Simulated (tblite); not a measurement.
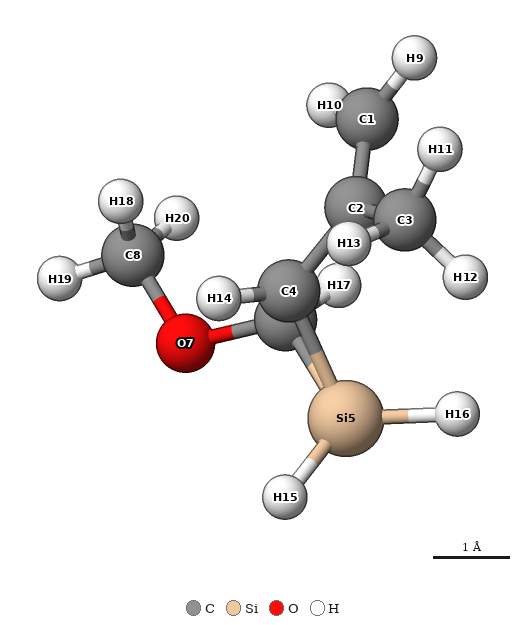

*The input geometry (ball-and-stick view, seen at a tilt; atoms are numbered from 1 in the order of the input).*

C$_{6}$H$_{12}$OSi: geometry relaxation (part 1 of 4)

C$_{6}$H$_{12}$OSi, computed with GFN2-xTB geometry optimisation, gas phase (tblite 0.8.0).

**Input file**
```
{"job": {"kind": "relax", "xc": "GFN2-xTB", "basis": "xTB"}, "charge": 0, "multiplicity": 1}
C     -1.054100    -1.765300     0.361600
C     -1.245500    -0.462300     0.038000
C     -2.630100     0.049700    -0.187400
C     -0.147000     0.534000     0.019000
Si     0.290300     1.393500    -1.602000
C      1.184100     0.176700    -0.555400
O      2.339700     0.673300     0.172900
C      2.757200    -0.208700     1.217600
H     -1.887600    -2.463700     0.408900
H     -0.082000    -2.156900     0.597400
H     -3.406700    -0.694500     0.051000
H     -2.778800     0.331800    -1.237800
H     -2.835500     0.933500     0.444400
H     -0.159100     1.226400     0.852700
H      0.342000     2.860800    -1.322100
H     -0.609700     0.895700    -2.670100
H      1.310400    -0.770200    -1.057500
H      1.955200    -0.329900     1.957100
H      3.631600     0.215500     1.706200
H      3.020300    -1.188100     0.802400
```

The first line tells a small driver script what to run in tblite; the rest is the geometry in Å.

Machine: 1 CPU thread, shared host.

Run as:
```bash
OMP_NUM_THREADS=1 python <driver script> task.json out
```

**Output**
```
step      E/eV     max force
  0    -670.93066    2.579
  1    -671.11172    1.454
  2    -671.16068    0.733
  3    -671.19661    0.500
  4    -671.24061    0.456
  5    -671.25846    0.372
  6    -671.28017    0.389
  7    -671.29469    0.348
  8    -671.30672    0.221
  9    -671.31499    0.228
 10    -671.32325    0.213
 11    -671.33125    0.209
 12    -671.33738    0.168
 13    -671.34067    0.112
 14    -671.34222    0.081
 15    -671.34323    0.075
 16    -671.34403    0.072
 17    -671.34468    0.068
 18    -671.34533    0.071
 19    -671.34611    0.064
 20    -671.34708    0.080
 21    -671.34816    0.083
 22    -671.34928    0.073
 23    -671.35043    0.079
 24    -671.35159    0.086
 25    -671.35261    0.079
 26    -671.35332    0.052
 27    -671.35382    0.051
 28    -671.35431    0.052
 29    -671.35492    0.066
 30    -671.35559    0.070
 31    -671.35620    0.068
 32    -671.35674    0.066
 33    -671.35725    0.060
 34    -671.35773    0.049
 35    -671.35810    0.048
 36    -671.35836    0.036
 37    -671.35857    0.040
 38    -671.35879    0.038
 39    -671.35901    0.049
 40    -671.35923    0.040
 41    -671.35947    0.037
 42    -671.35977    0.043
 43    -671.36016    0.059
 44    -671.36060    0.065
 45    -671.36105    0.047
 46    -671.36149    0.057
 47    -671.36199    0.056
 48    -671.36255    0.084
 49    -671.36309    0.077
 50    -671.36354    0.043
 51    -671.36393    0.047
 52    -671.36437    0.061
 53    -671.36489    0.083
 54    -671.36538    0.066
 55    -671.36574    0.044
 56    -671.36600    0.048
 57    -671.36624    0.044
 58    -671.36645    0.046
 59    -671.36665    0.030
 60    -671.36686    0.034
 61    -671.36709    0.037
 62    -671.36729    0.030
 63    -671.36743    0.024
 64    -671.36752    0.022
 65    -671.36763    0.021
 66    -671.36777    0.026
 67    -671.36791    0.029
 68    -671.36804    0.030
 69    -671.36817    0.027
 70    -671.36833    0.029
 71    -671.36852    0.033
 72    -671.36871    0.031
 73    -671.36888    0.031
 74    -671.36904    0.035
 75    -671.36927    0.049
 76    -671.36963    0.068
 77    -671.37006    0.074
 78    -671.37045    0.046
 79    -671.37075    0.044
 80    -671.37103    0.046
 81    -671.37143    0.060
 82    -671.37210    0.065
 83    -671.37289    0.060
 84    -671.37393    0.063
 85    -671.37515    0.076
 86    -671.37640    0.094
 87    -671.37256    0.286
 88    -671.37819    0.084
 89    -671.37907    0.068
 90    -671.38175    0.128
 91    -671.38283    0.081
 92    -671.38462    0.073
 93    -671.38689    0.082
 94    -671.38846    0.120
 95    -671.39000    0.133
 96    -671.39187    0.137
 97    -671.39340    0.086
 98    -671.39432    0.103
 99    -671.39531    0.104
100    -671.39613    0.083
101    -671.39689    0.068
102    -671.39766    0.068
103    -671.39902    0.125
104    -671.40037    0.120
105    -671.40144    0.077
106    -671.40247    0.104
107    -671.40359    0.102
108    -671.40511    0.111
109    -671.40659    0.107
110    -671.40866    0.120
111    -671.41100    0.110
112    -671.40871    0.265
113    -671.41460    0.102
114    -671.41637    0.076
115    -671.41700    0.235
116    -671.41998    0.070
117    -671.42070    0.073
118    -671.42163    0.163
119    -671.42268    0.120
120    -671.42362    0.058
121    -671.42498    0.081
122    -671.42578    0.078
123    -671.42668    0.094
124    -671.42770    0.080
125    -671.42820    0.045
126    -671.42852    0.041
127    -671.42879    0.040
128    -671.42902    0.033
129    -671.42919    0.027
130    -671.42932    0.022
131    -671.42940    0.016
132    -671.42945    0.015
133    -671.42947    0.008
```

**Trajectory as extended XYZ (Å, eV, eV/Å), 41 of the 134 frames kept, from step=0 to step=133**
```
20
Properties=species:S:1:pos:R:3:forces:R:3 step=0 energy=-670.93066
C    -1.0541   -1.7653    0.3616   -0.4280   1.2750  -0.4000
C    -1.2455   -0.4623    0.0380    0.2070  -1.6850   1.0730
C    -2.6301    0.0497   -0.1874   -0.7170   0.2950   0.0430
C    -0.1470    0.5340    0.0190   -1.2860  -0.3930  -0.0840
Si    0.2903    1.3935   -1.6020   -1.2730   2.0120  -0.9910
C     1.1841    0.1767   -0.5554    2.1550   0.3670   1.1090
O     2.3397    0.6733    0.1729   -0.5260  -1.0240  -0.3240
C     2.7572   -0.2087    1.2176   -0.4520   0.1880  -0.4270
H    -1.8876   -2.4637    0.4089    0.3370   0.2500  -0.0760
H    -0.0820   -2.1569    0.5974    0.0630  -0.0230  -0.0630
H    -3.4067   -0.6945    0.0510    0.4460   0.1360  -0.0430
H    -2.7788    0.3318   -1.2378    0.1290   0.0830   0.2630
H    -2.8355    0.9335    0.4444    0.2150  -0.3030  -0.3710
H    -0.1591    1.2264    0.8527    0.2040  -0.2580   0.1560
H     0.3420    2.8608   -1.3221    0.1900  -0.7550  -0.3730
H    -0.6097    0.8957   -2.6701    0.5770   0.1960   0.1940
H     1.3104   -0.7702   -1.0575    0.1770  -0.4920   0.4930
H     1.9552   -0.3299    1.9571    0.0480  -0.0370  -0.0590
H     3.6316    0.2155    1.7062   -0.0400   0.1750  -0.1520
H     3.0203   -1.1881    0.8024   -0.0270  -0.0070   0.0330
20
Properties=species:S:1:pos:R:3:forces:R:3 step=3 energy=-671.19661
C    -1.0563   -1.7618    0.3593   -0.0580   0.3600  -0.0460
C    -1.2588   -0.4794    0.0702    0.0800  -0.2110   0.1940
C    -2.6428    0.0519   -0.1850    0.0340  -0.0510   0.0520
C    -0.1730    0.5271    0.0019   -0.1600   0.0750   0.0980
Si    0.2469    1.4388   -1.6081   -0.2680  -0.1310   0.2750
C     1.2177    0.1998   -0.5404   -0.2570  -0.0170  -0.3720
O     2.3364    0.6449    0.1647    0.1470   0.1270  -0.0940
C     2.7456   -0.2081    1.2080   -0.0300  -0.1410   0.0250
H    -1.8751   -2.4543    0.4050   -0.0610  -0.1280  -0.0150
H    -0.0853   -2.1545    0.5918    0.1370  -0.0280  -0.0520
H    -3.3941   -0.6934    0.0508   -0.0500  -0.1150   0.0390
H    -2.7718    0.3364   -1.2286    0.1150   0.0560   0.0230
H    -2.8271    0.9271    0.4324    0.0310   0.0990  -0.0180
H    -0.1525    1.2088    0.8570    0.0460  -0.3240  -0.0340
H     0.3522    2.8448   -1.3388    0.1770   0.2940  -0.1870
H    -0.5853    0.9038   -2.6698    0.2410   0.0660  -0.2230
H     1.3205   -0.7827   -1.0274    0.0990   0.1070   0.4780
H     1.9554   -0.3321    1.9551   -0.0670  -0.0400   0.0060
H     3.6241    0.2235    1.6942   -0.1330   0.1160  -0.1920
H     3.0184   -1.1893    0.8048   -0.0230  -0.1120   0.0410
20
Properties=species:S:1:pos:R:3:forces:R:3 step=7 energy=-671.29469
C    -1.0556   -1.7631    0.3685    0.0230  -0.1950   0.0260
C    -1.2679   -0.4860    0.0995   -0.0760  -0.0440  -0.0820
C    -2.6463    0.0455   -0.1698    0.0030   0.0140   0.0190
C    -0.1950    0.5228    0.0126    0.1870   0.0640   0.0280
Si    0.1758    1.4635   -1.5725    0.1150   0.0690  -0.0540
C     1.2023    0.2205   -0.5662   -0.0630  -0.0390   0.1430
O     2.3371    0.6465    0.1430   -0.1310   0.0050   0.1210
C     2.7273   -0.2190    1.1919   -0.0280   0.0970  -0.0630
H    -1.8707   -2.4682    0.4008    0.0730  -0.0320   0.0340
H    -0.0719   -2.1524    0.5742   -0.0360   0.0030  -0.0320
H    -3.3981   -0.7087    0.0573   -0.0030   0.1250  -0.0090
H    -2.7417    0.3430   -1.2161    0.0280  -0.0920   0.0500
H    -2.8207    0.9402    0.4262   -0.0650  -0.0590   0.0620
H    -0.1398    1.1545    0.8851    0.0020   0.0910   0.3360
H     0.3960    2.8870   -1.3924    0.0640  -0.0760  -0.1420
H    -0.5234    0.9218   -2.7259    0.1380   0.0920  -0.0950
H     1.3393   -0.7921   -0.9363   -0.1190  -0.1440  -0.1590
H     1.9405   -0.3399    1.9496    0.0000   0.0360  -0.1470
H     3.5972    0.2487    1.6538   -0.0260  -0.0380  -0.0120
H     3.0106   -1.2133    0.8136   -0.0870   0.1210  -0.0240
20
Properties=species:S:1:pos:R:3:forces:R:3 step=10 energy=-671.32325
C    -1.0547   -1.7739    0.3714    0.0220   0.1200  -0.0830
C    -1.2664   -0.4941    0.0964    0.0040   0.0380   0.1920
C    -2.6450    0.0454   -0.1616    0.0380  -0.0230  -0.0010
C    -0.1887    0.5278    0.0347   -0.1790   0.0540  -0.0150
Si    0.1755    1.4712   -1.5685    0.0800  -0.1220   0.0850
C     1.1913    0.2132   -0.5591   -0.0460  -0.0140  -0.0490
O     2.3176    0.6561    0.1463    0.0440  -0.0080  -0.0590
C     2.7184   -0.2106    1.1806   -0.0030   0.0070   0.0660
H    -1.8646   -2.4834    0.4052    0.0490  -0.0220   0.0150
H    -0.0670   -2.1542    0.5657    0.0050  -0.0480   0.0000
H    -3.4048   -0.6998    0.0592   -0.0090   0.0260   0.0150
H    -2.7290    0.3330   -1.2090   -0.0270   0.0000  -0.0160
H    -2.8283    0.9387    0.4353    0.0220  -0.0660   0.0190
H    -0.1362    1.1456    0.9331   -0.0010  -0.1420  -0.0750
H     0.4196    2.8974   -1.4279    0.0540  -0.1380  -0.0880
H    -0.4864    0.9397   -2.7587    0.1510   0.1150   0.0970
H     1.3262   -0.8080   -0.9302   -0.1140   0.0900  -0.0350
H     1.9318   -0.3374    1.9317   -0.0700   0.0330   0.0210
H     3.5882    0.2523    1.6420    0.0240  -0.0010   0.0360
H     2.9973   -1.2076    0.8102   -0.0440   0.0980  -0.1230
20
Properties=species:S:1:pos:R:3:forces:R:3 step=13 energy=-671.34067
C    -1.0498   -1.7756    0.3663    0.0230   0.0020   0.0290
C    -1.2697   -0.4935    0.1164   -0.0090  -0.0010  -0.0280
C    -2.6429    0.0426   -0.1552   -0.0770  -0.0040   0.0220
C    -0.2013    0.5353    0.0459    0.0230  -0.0920   0.0240
Si    0.1813    1.4676   -1.5563    0.0000   0.0080  -0.0010
C     1.1790    0.2094   -0.5557    0.0190  -0.0040   0.0390
O     2.3084    0.6593    0.1411    0.0210   0.0120  -0.0720
C     2.7098   -0.2023    1.1780   -0.0220   0.0100  -0.0110
H    -1.8517   -2.4942    0.4092    0.0100   0.0260  -0.0200
H    -0.0636   -2.1601    0.5584    0.0450  -0.0030  -0.0020
H    -3.4104   -0.6916    0.0627   -0.0480  -0.0980   0.0240
H    -2.7220    0.3262   -1.2042   -0.0020   0.0260   0.0000
H    -2.8305    0.9305    0.4438    0.0160   0.0540   0.0200
H    -0.1332    1.1229    0.9609   -0.0060  -0.0050  -0.0810
H     0.4455    2.8868   -1.4658    0.0800   0.0140   0.0050
H    -0.4392    0.9670   -2.7717    0.0190  -0.0020  -0.0040
H     1.3028   -0.8109   -0.9284   -0.0550   0.0450   0.0000
H     1.9170   -0.3312    1.9214   -0.0340   0.0300   0.0680
H     3.5833    0.2553    1.6376   -0.0080   0.0040   0.0520
H     2.9821   -1.1921    0.7924    0.0050  -0.0220  -0.0650
20
Properties=species:S:1:pos:R:3:forces:R:3 step=17 energy=-671.34468
C    -1.0459   -1.7762    0.3691   -0.0050   0.0010  -0.0080
C    -1.2732   -0.4958    0.1165    0.0120  -0.0070   0.0050
C    -2.6504    0.0402   -0.1502    0.0290  -0.0200   0.0120
C    -0.2012    0.5284    0.0475   -0.0290   0.0480  -0.0310
Si    0.1826    1.4686   -1.5530   -0.0040   0.0110  -0.0050
C     1.1778    0.2095   -0.5531   -0.0010   0.0020  -0.0450
O     2.3102    0.6596    0.1352   -0.0090  -0.0060   0.0220
C     2.7059   -0.2002    1.1769    0.0030  -0.0070   0.0070
H    -1.8477   -2.4937    0.4074    0.0000  -0.0240   0.0020
H    -0.0574   -2.1603    0.5564    0.0020   0.0210  -0.0040
H    -3.4162   -0.7006    0.0665    0.0160   0.0210   0.0090
H    -2.7228    0.3276   -1.2001   -0.0390  -0.0050   0.0360
H    -2.8298    0.9333    0.4476   -0.0150  -0.0420   0.0030
H    -0.1340    1.1202    0.9573   -0.0160   0.0260  -0.0110
H     0.4642    2.8856   -1.4718    0.0640   0.0000   0.0240
H    -0.4270    0.9717   -2.7750    0.0040  -0.0090  -0.0030
H     1.2911   -0.8083   -0.9298    0.0120  -0.0210  -0.0160
H     1.9122   -0.3246    1.9242    0.0080   0.0110  -0.0310
H     3.5785    0.2549    1.6432   -0.0150  -0.0090   0.0070
H     2.9779   -1.1885    0.7822   -0.0170   0.0080   0.0270
20
Properties=species:S:1:pos:R:3:forces:R:3 step=20 energy=-671.34708
C    -1.0432   -1.7781    0.3704    0.0000   0.0310  -0.0380
C    -1.2734   -0.4987    0.1145    0.0290   0.0410   0.0340
C    -2.6523    0.0349   -0.1437    0.0050   0.0080  -0.0090
C    -0.2037    0.5305    0.0430   -0.0170   0.0080   0.0010
Si    0.1849    1.4728   -1.5540    0.0110   0.0000  -0.0360
C     1.1770    0.2092   -0.5576   -0.0210  -0.0060   0.0010
O     2.3091    0.6590    0.1345   -0.0290   0.0240  -0.0570
C     2.7029   -0.1989    1.1766   -0.0200   0.0110  -0.0040
H    -1.8442   -2.4974    0.4063    0.0230  -0.0170   0.0170
H    -0.0518   -2.1559    0.5542   -0.0070  -0.0030  -0.0010
H    -3.4182   -0.7049    0.0720    0.0120  -0.0090   0.0280
H    -2.7321    0.3274   -1.1900   -0.0260  -0.0080  -0.0330
H    -2.8328    0.9277    0.4527   -0.0050  -0.0300   0.0490
H    -0.1384    1.1265    0.9519   -0.0130  -0.0150  -0.0380
H     0.4930    2.8845   -1.4699    0.0400  -0.0080   0.0180
H    -0.4185    0.9726   -2.7783    0.0010   0.0100   0.0020
H     1.2835   -0.8103   -0.9366    0.0390   0.0370   0.0230
H     1.9095   -0.3170    1.9210   -0.0670  -0.0350   0.0260
H     3.5721    0.2521    1.6503    0.0380   0.0200  -0.0170
H     2.9714   -1.1847    0.7796    0.0080  -0.0610   0.0370
20
Properties=species:S:1:pos:R:3:forces:R:3 step=23 energy=-671.35043
C    -1.0389   -1.7772    0.3669    0.0250   0.0040  -0.0090
C    -1.2724   -0.4974    0.1159   -0.0490   0.0020  -0.0560
C    -2.6549    0.0283   -0.1353   -0.0550   0.0290  -0.0030
C    -0.2090    0.5354    0.0334    0.0390  -0.0290  -0.0020
Si    0.1881    1.4805   -1.5603    0.0490  -0.0130  -0.0160
C     1.1723    0.2106   -0.5653    0.0050   0.0140   0.0480
O     2.3047    0.6594    0.1274    0.0200  -0.0240   0.0290
C     2.6951   -0.1968    1.1757   -0.0310  -0.0060   0.0040
H    -1.8346   -2.5040    0.4071    0.0410   0.0410   0.0140
H    -0.0452   -2.1490    0.5502    0.0020  -0.0150  -0.0090
H    -3.4176   -0.7131    0.0846    0.0160  -0.0430   0.0230
H    -2.7496    0.3260   -1.1792    0.0080  -0.0130  -0.0260
H    -2.8379    0.9148    0.4679   -0.0020   0.0180   0.0590
H    -0.1466    1.1342    0.9385    0.0120   0.0150   0.0140
H     0.5419    2.8818   -1.4635   -0.0050  -0.0280   0.0000
H    -0.4069    0.9750   -2.7842   -0.0220   0.0290  -0.0310
H     1.2811   -0.8088   -0.9406    0.0140   0.0140   0.0070
H     1.8966   -0.3118    1.9181   -0.0200  -0.0190  -0.0170
H     3.5658    0.2513    1.6548   -0.0340   0.0080  -0.0710
H     2.9628   -1.1880    0.7849   -0.0120   0.0150   0.0410
```

Run time: the GFN2-xTB geometry optimisation behind this (20 atoms in its input) took 4.6 s of wall time on one thread of Intel Xeon at 2.5 GHz, with a peak memory of 0.18 GiB. The machine was shared, so the time is rough.
